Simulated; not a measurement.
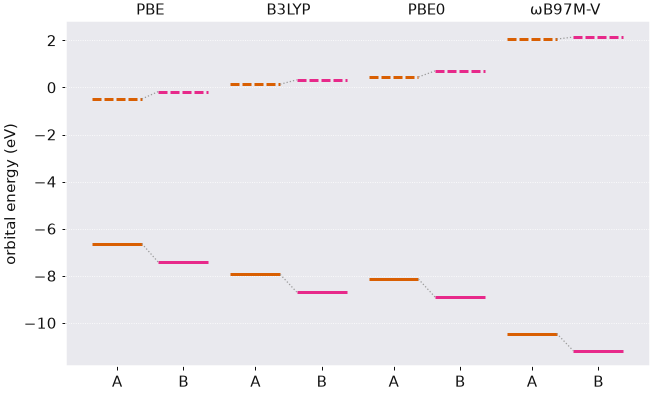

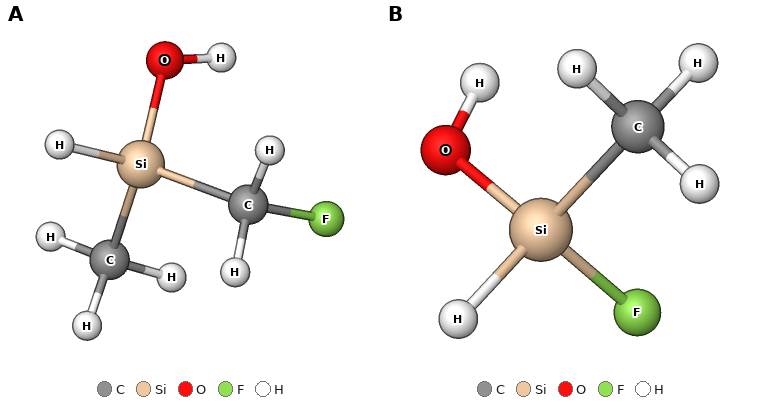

One change: A, C₂H₇FOSi (SMILES C[Si@H](O)CF), becomes B, CH₅FOSi (SMILES C[Si@@H](O)F). CH₂F (bound through C) on Si is replaced by F. HOMO (solid) and LUMO (dashed) computed in def2-TZVPP at PBE0-D4/def2-TZVP geometries, both minima by their frequencies, gas phase. Empty levels above zero depend strongly on the basis.

Question: What does the change do to HOMO and LUMO?

Answer: PBE: the HOMO falls by 0.80 eV, the LUMO rises by 0.32 eV, and the separation goes from 6.14 to 7.26 eV. B3LYP: the HOMO falls by 0.75 eV, the LUMO rises by 0.19 eV, and the separation goes from 8.07 to 9.01 eV. PBE0: the HOMO falls by 0.76 eV, the LUMO rises by 0.26 eV, and the separation goes from 8.58 to 9.60 eV. ωB97M-V: the HOMO falls by 0.73 eV, the LUMO rises by 0.08 eV, and the separation goes from 12.50 to 13.32 eV.

Question: Do the functionals agree on the effect?

Answer: They agree on the direction for both levels; the HOMO shift lies between −0.80 and −0.73 eV and the LUMO shift between 0.08 and 0.32 eV, while the separations themselves differ by up to 6.4 eV between functionals.

Note: one conformer of each flexible molecule.
